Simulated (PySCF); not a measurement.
Geometry relaxation, with input and output: B2H5 (charge −1) (part 4 of 4)

B2H5, charge −1, SMILES B[BH3-]; MP2/STO-3G, RHF (PySCF 2.14.0). The geometry comes from this level: GFN2-xTB.

Geometry of the input (Å):
```
B  0.2100  -0.8136  0.4743
B  -0.1199  0.6135  -0.3494
H  1.2622  -1.1283  0.9690
H  -0.6063  -1.6782  0.6575
H  -0.5315  0.3716  -1.4951
H  -1.0422  1.2301  0.2075
H  0.8278  1.4050  -0.4638
```

## Trajectory as extended XYZ (Å, eV, eV/Å), 26 frames, from step=0 to step=25
```
7
Properties=species:S:1:pos:R:3:forces:R:3 step=0 energy=-1402.94616
B     0.2100   -0.8136    0.4743    0.0746  -0.3028   0.2091
B    -0.1199    0.6135   -0.3494   -0.4460   1.7828  -1.0526
H     1.2622   -1.1283    0.9690   -0.3748   0.0725  -0.1638
H    -0.6063   -1.6782    0.6575    0.2803   0.2586  -0.0528
H    -0.5315    0.3716   -1.4951    0.4140  -0.0349   1.1530
H    -1.0422    1.2301    0.2075    0.8652  -0.7957  -0.3446
H     0.8278    1.4050   -0.4638   -0.8134  -0.9804   0.2517
7
Properties=species:S:1:pos:R:3:forces:R:3 step=1 energy=-1403.06439
B     0.2078   -0.7898    0.4635   -0.0244  -0.0245  -0.0058
B    -0.1245    0.6341   -0.3614    0.0222   0.0298  -0.0094
H     1.2393   -1.1129    0.9538    0.1151  -0.0088   0.0456
H    -0.5981   -1.6430    0.6413   -0.0870  -0.0773   0.0137
H    -0.5147    0.3583   -1.4458   -0.0656  -0.0895  -0.1642
H    -1.0081    1.1886    0.2012   -0.1509   0.0570   0.1194
H     0.7982    1.3646   -0.4526    0.1907   0.1134   0.0006
7
Properties=species:S:1:pos:R:3:forces:R:3 step=2 energy=-1403.06769
B     0.2052   -0.7928    0.4636    0.0275   0.0071   0.0061
B    -0.1244    0.6375   -0.3631   -0.0187   0.0158  -0.0154
H     1.2438   -1.1090    0.9539   -0.0184  -0.0199   0.0056
H    -0.6026   -1.6495    0.6430    0.0144   0.0090  -0.0013
H    -0.5169    0.3541   -1.4527    0.0043   0.0091   0.0093
H    -1.0137    1.1908    0.2071    0.0113  -0.0013  -0.0077
H     0.8085    1.3690   -0.4518   -0.0204  -0.0198   0.0033
7
Properties=species:S:1:pos:R:3:forces:R:3 step=3 energy=-1403.06771
B     0.2089   -0.7913    0.4640   -0.0224  -0.0216   0.0037
B    -0.1251    0.6383   -0.3639    0.0148   0.0059   0.0003
H     1.2430   -1.1163    0.9578    0.0059   0.0245  -0.0089
H    -0.6007   -1.6463    0.6417   -0.0063  -0.0008  -0.0027
H    -0.5180    0.3544   -1.4531    0.0055   0.0002   0.0134
H    -1.0145    1.1909    0.2069    0.0114  -0.0084  -0.0025
H     0.8064    1.3703   -0.4534   -0.0089   0.0002  -0.0034
7
Properties=species:S:1:pos:R:3:forces:R:3 step=4 energy=-1403.06781
B     0.2071   -0.7921    0.4638    0.0001   0.0018  -0.0012
B    -0.1247    0.6379   -0.3636   -0.0011  -0.0040   0.0000
H     1.2431   -1.1125    0.9562    0.0001   0.0005   0.0016
H    -0.6014   -1.6479    0.6420   -0.0001  -0.0005  -0.0008
H    -0.5174    0.3546   -1.4526   -0.0014  -0.0002  -0.0013
H    -1.0134    1.1907    0.2070   -0.0012   0.0008   0.0021
H     0.8067    1.3693   -0.4529    0.0037   0.0017  -0.0003
7
Properties=species:S:1:pos:R:3:forces:R:3 step=5 energy=-1403.06781
B     0.2071   -0.7921    0.4638    0.0003  -0.0003   0.0001
B    -0.1247    0.6378   -0.3637    0.0008   0.0000  -0.0014
H     1.2430   -1.1122    0.9566   -0.0005   0.0005   0.0015
H    -0.6013   -1.6480    0.6417    0.0003  -0.0006  -0.0008
H    -0.5177    0.3546   -1.4526   -0.0008   0.0007   0.0003
H    -1.0133    1.1907    0.2073    0.0005   0.0002   0.0008
H     0.8070    1.3692   -0.4530   -0.0005  -0.0005  -0.0005
7
Properties=species:S:1:pos:R:3:forces:R:3 step=6 energy=-1403.06782
B     0.2071   -0.7921    0.4636    0.0003  -0.0031   0.0017
B    -0.1247    0.6376   -0.3640    0.0030   0.0055  -0.0035
H     1.2425   -1.1113    0.9583   -0.0015   0.0008   0.0013
H    -0.6010   -1.6486    0.6404    0.0012  -0.0004  -0.0009
H    -0.5189    0.3550   -1.4527    0.0001   0.0020   0.0031
H    -1.0125    1.1906    0.2082    0.0032  -0.0010  -0.0009
H     0.8074    1.3688   -0.4537   -0.0062  -0.0038  -0.0007
7
Properties=species:S:1:pos:R:3:forces:R:3 step=7 energy=-1403.06786
B     0.2074   -0.7923    0.4628    0.0002  -0.0118   0.0062
B    -0.1243    0.6366   -0.3656    0.0101   0.0223  -0.0099
H     1.2399   -1.1069    0.9663   -0.0047   0.0020   0.0011
H    -0.5992   -1.6513    0.6344    0.0039  -0.0002  -0.0015
H    -0.5243    0.3570   -1.4531    0.0027   0.0059   0.0118
H    -1.0087    1.1900    0.2126    0.0117  -0.0043  -0.0063
H     0.8092    1.3669   -0.4574   -0.0239  -0.0139  -0.0014
7
Properties=species:S:1:pos:R:3:forces:R:3 step=8 energy=-1403.06789
B     0.2073   -0.7927    0.4630   -0.0001   0.0039  -0.0026
B    -0.1241    0.6368   -0.3657   -0.0014  -0.0041  -0.0012
H     1.2395   -1.1068    0.9673    0.0000   0.0009   0.0035
H    -0.5988   -1.6521    0.6339    0.0003  -0.0011  -0.0021
H    -0.5245    0.3578   -1.4527   -0.0025  -0.0005  -0.0009
H    -1.0077    1.1903    0.2124   -0.0008   0.0006   0.0035
H     0.8082    1.3668   -0.4582    0.0046   0.0004  -0.0003
7
Properties=species:S:1:pos:R:3:forces:R:3 step=9 energy=-1403.06790
B     0.2074   -0.7926    0.4628   -0.0004   0.0012  -0.0011
B    -0.1241    0.6367   -0.3659   -0.0004  -0.0047  -0.0013
H     1.2392   -1.1063    0.9683   -0.0002   0.0018   0.0032
H    -0.5985   -1.6524    0.6330    0.0000  -0.0014  -0.0020
H    -0.5252    0.3579   -1.4526   -0.0025   0.0003  -0.0010
H    -1.0072    1.1903    0.2129   -0.0007   0.0010   0.0033
H     0.8084    1.3664   -0.4586    0.0043   0.0019  -0.0011
7
Properties=species:S:1:pos:R:3:forces:R:3 step=10 energy=-1403.06816
B     0.2080   -0.7916    0.4605   -0.0003  -0.0385   0.0202
B    -0.1235    0.6351   -0.3698    0.0130  -0.0152  -0.0033
H     1.2312   -1.0940    0.9904   -0.0076   0.0125  -0.0007
H    -0.5921   -1.6598    0.6145   -0.0008  -0.0045  -0.0018
H    -0.5400    0.3618   -1.4518   -0.0025   0.0149  -0.0008
H    -0.9962    1.1899    0.2243    0.0025   0.0079   0.0006
H     0.8128    1.3586   -0.4682   -0.0042   0.0229  -0.0141
7
Properties=species:S:1:pos:R:3:forces:R:3 step=11 energy=-1403.06828
B     0.2069   -0.7942    0.4611    0.0099   0.0204  -0.0078
B    -0.1225    0.6345   -0.3701   -0.0079  -0.0152  -0.0062
H     1.2306   -1.0921    0.9919   -0.0056  -0.0066   0.0105
H    -0.5922   -1.6635    0.6151    0.0049   0.0028  -0.0043
H    -0.5407    0.3644   -1.4522   -0.0044   0.0033  -0.0014
H    -0.9943    1.1903    0.2245   -0.0005   0.0018   0.0072
H     0.8123    1.3605   -0.4703    0.0035  -0.0064   0.0020
7
Properties=species:S:1:pos:R:3:forces:R:3 step=12 energy=-1403.06834
B     0.2081   -0.7939    0.4610   -0.0058   0.0073  -0.0078
B    -0.1226    0.6342   -0.3707    0.0040  -0.0010  -0.0063
H     1.2296   -1.0932    0.9952    0.0025   0.0070   0.0070
H    -0.5912   -1.6630    0.6133   -0.0011  -0.0018  -0.0049
H    -0.5423    0.3653   -1.4525   -0.0034  -0.0017   0.0033
H    -0.9935    1.1900    0.2255    0.0019  -0.0032   0.0077
H     0.8119    1.3606   -0.4718    0.0020  -0.0065   0.0010
7
Properties=species:S:1:pos:R:3:forces:R:3 step=13 energy=-1403.06849
B     0.2088   -0.7934    0.4601   -0.0119  -0.0123   0.0009
B    -0.1223    0.6331   -0.3722    0.0116   0.0175  -0.0103
H     1.2272   -1.0902    1.0017    0.0027   0.0126   0.0050
H    -0.5897   -1.6639    0.6086   -0.0018  -0.0078  -0.0045
H    -0.5464    0.3671   -1.4530   -0.0038  -0.0016   0.0080
H    -0.9903    1.1887    0.2292    0.0053  -0.0053   0.0039
H     0.8127    1.3587   -0.4744   -0.0021  -0.0032  -0.0030
7
Properties=species:S:1:pos:R:3:forces:R:3 step=14 energy=-1403.06987
B     0.2141   -0.7919    0.4527   -0.0706  -0.1204   0.0364
B    -0.1192    0.6235   -0.3867    0.0728   0.1291  -0.0176
H     1.1998   -1.0587    1.0659    0.0078   0.0553  -0.0074
H    -0.5721   -1.6782    0.5629   -0.0027  -0.0478  -0.0046
H    -0.5870    0.3863   -1.4553   -0.0057  -0.0140   0.0345
H    -0.9560    1.1775    0.2635    0.0237  -0.0171  -0.0139
H     0.8205    1.3415   -0.5031   -0.0253   0.0148  -0.0274
7
Properties=species:S:1:pos:R:3:forces:R:3 step=15 energy=-1403.07102
B     0.2200   -0.7901    0.4429   -0.1735  -0.2326   0.0581
B    -0.1152    0.6102   -0.4067    0.1747   0.2575   0.0080
H     1.1511   -1.0099    1.1527    0.0169   0.1054  -0.0351
H    -0.5408   -1.7020    0.4992    0.0044  -0.0977   0.0015
H    -0.6432    0.4142   -1.4540   -0.0019  -0.0474   0.0588
H    -0.9029    1.1612    0.3102    0.0355  -0.0285  -0.0353
H     0.8309    1.3164   -0.5443   -0.0561   0.0433  -0.0560
7
Properties=species:S:1:pos:R:3:forces:R:3 step=16 energy=-1403.07341
B     0.2167   -0.7908    0.4403   -0.1222  -0.2125   0.0798
B    -0.1132    0.6096   -0.4085    0.1270   0.2165  -0.0050
H     1.1419   -0.9964    1.1618    0.0082   0.0759  -0.0262
H    -0.5359   -1.7102    0.4905    0.0075  -0.0831  -0.0030
H    -0.6499    0.4158   -1.4514   -0.0053  -0.0221   0.0480
H    -0.8937    1.1596    0.3175    0.0342  -0.0171  -0.0423
H     0.8341    1.3125   -0.5503   -0.0495   0.0423  -0.0513
7
Properties=species:S:1:pos:R:3:forces:R:3 step=17 energy=-1403.07747
B     0.2082   -0.7968    0.4276   -0.0341  -0.0972   0.0572
B    -0.1028    0.5992   -0.4295    0.0190   0.0881   0.0501
H     1.0530   -0.9121    1.2590    0.0071   0.0018  -0.0327
H    -0.4791   -1.7682    0.4140    0.0130  -0.0288   0.0004
H    -0.7164    0.4485   -1.4339    0.0054  -0.0122   0.0038
H    -0.8124    1.1453    0.3727    0.0042   0.0232  -0.0552
H     0.8494    1.2841   -0.6098   -0.0147   0.0250  -0.0235
7
Properties=species:S:1:pos:R:3:forces:R:3 step=18 energy=-1403.07413
B     0.1954   -0.8044    0.4432    0.2269   0.1424  -0.0419
B    -0.1051    0.6177   -0.4053   -0.2370  -0.1920  -0.0151
H     1.1221   -0.9654    1.1730   -0.0416  -0.0760   0.0642
H    -0.5190   -1.7579    0.4754   -0.0030   0.0810  -0.0224
H    -0.6599    0.4161   -1.4359   -0.0100   0.0577  -0.0370
H    -0.8735    1.1789    0.3203   -0.0039   0.0430   0.0147
H     0.8401    1.3150   -0.5708    0.0686  -0.0560   0.0376
7
Properties=species:S:1:pos:R:3:forces:R:3 step=19 energy=-1403.07970
B     0.2066   -0.7994    0.4376    0.0121  -0.0085   0.0163
B    -0.1078    0.6093   -0.4140   -0.0329   0.0112   0.0065
H     1.1016   -0.9543    1.2073   -0.0041  -0.0024   0.0063
H    -0.5053   -1.7535    0.4516    0.0081  -0.0050  -0.0124
H    -0.6815    0.4284   -1.4379   -0.0028   0.0039  -0.0009
H    -0.8558    1.1685    0.3380    0.0131   0.0073  -0.0113
H     0.8422    1.3010   -0.5827    0.0064  -0.0067  -0.0044
7
Properties=species:S:1:pos:R:3:forces:R:3 step=20 energy=-1403.08018
B     0.2062   -0.7996    0.4357    0.0036  -0.0180   0.0055
B    -0.1075    0.6067   -0.4182   -0.0189   0.0180   0.0214
H     1.0808   -0.9371    1.2316   -0.0014  -0.0008  -0.0011
H    -0.4892   -1.7658    0.4310    0.0064  -0.0061  -0.0040
H    -0.6982    0.4356   -1.4338    0.0013  -0.0035  -0.0009
H    -0.8376    1.1684    0.3500    0.0057   0.0122  -0.0155
H     0.8455    1.2918   -0.5964    0.0033  -0.0017  -0.0054
7
Properties=species:S:1:pos:R:3:forces:R:3 step=21 energy=-1403.08039
B     0.2055   -0.8003    0.4364    0.0031  -0.0046   0.0037
B    -0.1088    0.6073   -0.4170   -0.0178   0.0090   0.0156
H     1.0781   -0.9351    1.2350   -0.0005  -0.0036  -0.0008
H    -0.4843   -1.7705    0.4263    0.0054  -0.0034  -0.0033
H    -0.7007    0.4353   -1.4318    0.0011  -0.0028  -0.0024
H    -0.8359    1.1744    0.3496    0.0042   0.0081  -0.0102
H     0.8462    1.2889   -0.5986    0.0044  -0.0028  -0.0026
7
Properties=species:S:1:pos:R:3:forces:R:3 step=22 energy=-1403.08061
B     0.2042   -0.8008    0.4389    0.0028   0.0036  -0.0057
B    -0.1126    0.6093   -0.4133   -0.0020  -0.0051   0.0003
H     1.0760   -0.9346    1.2386   -0.0007  -0.0001   0.0019
H    -0.4753   -1.7782    0.4183   -0.0001   0.0013   0.0004
H    -0.7038    0.4330   -1.4281   -0.0001   0.0000   0.0001
H    -0.8356    1.1885    0.3465   -0.0011   0.0020   0.0017
H     0.8472    1.2829   -0.6009    0.0012  -0.0017   0.0013
7
Properties=species:S:1:pos:R:3:forces:R:3 step=23 energy=-1403.08061
B     0.2043   -0.8009    0.4386   -0.0009   0.0017   0.0001
B    -0.1128    0.6091   -0.4135   -0.0004  -0.0003   0.0002
H     1.0743   -0.9332    1.2404    0.0003  -0.0004  -0.0001
H    -0.4739   -1.7791    0.4167    0.0004  -0.0003  -0.0001
H    -0.7051    0.4334   -1.4277    0.0000  -0.0002  -0.0003
H    -0.8344    1.1889    0.3473    0.0003  -0.0003   0.0001
H     0.8475    1.2818   -0.6018    0.0003  -0.0002   0.0002
7
Properties=species:S:1:pos:R:3:forces:R:3 step=24 energy=-1403.08061
B     0.2043   -0.8008    0.4386   -0.0001   0.0001  -0.0003
B    -0.1129    0.6091   -0.4135    0.0000  -0.0001   0.0001
H     1.0743   -0.9332    1.2404    0.0000   0.0000   0.0000
H    -0.4738   -1.7792    0.4166    0.0000   0.0000   0.0001
H    -0.7051    0.4334   -1.4277    0.0000   0.0000   0.0000
H    -0.8344    1.1890    0.3473   -0.0001   0.0001   0.0000
H     0.8476    1.2817   -0.6018    0.0000   0.0000   0.0000
7
Properties=species:S:1:pos:R:3:forces:R:3 step=25 energy=-1403.08061
B     0.2043   -0.8008    0.4386    0.0000   0.0000   0.0000
B    -0.1129    0.6091   -0.4135    0.0000   0.0000   0.0000
H     1.0744   -0.9332    1.2403    0.0000   0.0000   0.0000
H    -0.4738   -1.7792    0.4167    0.0000   0.0000   0.0000
H    -0.7051    0.4333   -1.4277    0.0000   0.0000   0.0000
H    -0.8344    1.1890    0.3473    0.0000   0.0000   0.0000
H     0.8476    1.2817   -0.6017    0.0000   0.0000   0.0000
```

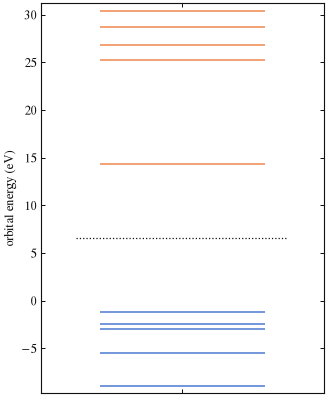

Fig. 1: Orbital energies near the frontier (SCF reference); the dotted line parts filled from empty levels, and levels within 0.02 eV of each other stand side by side. Highest filled −1.22 eV, lowest empty 14.36 eV, 15.58 eV apart.

## Results in brief

- outcome: converged
- total energy: −51.562261 hartree
- SCF energy: −51.487207 hartree
- correlation energy: −0.075054 hartree
- basis functions: 15
- HOMO of the SCF reference: −1.22 eV
- LUMO of the SCF reference: 14.36 eV
- wall time: 4.5 s
- peak memory: 0.13 GiB

## Notes

Also noted for this run: dipole of an ion depends on the origin.

Hardware: one thread of Arm Neoverse V2. The host was shared with other jobs.
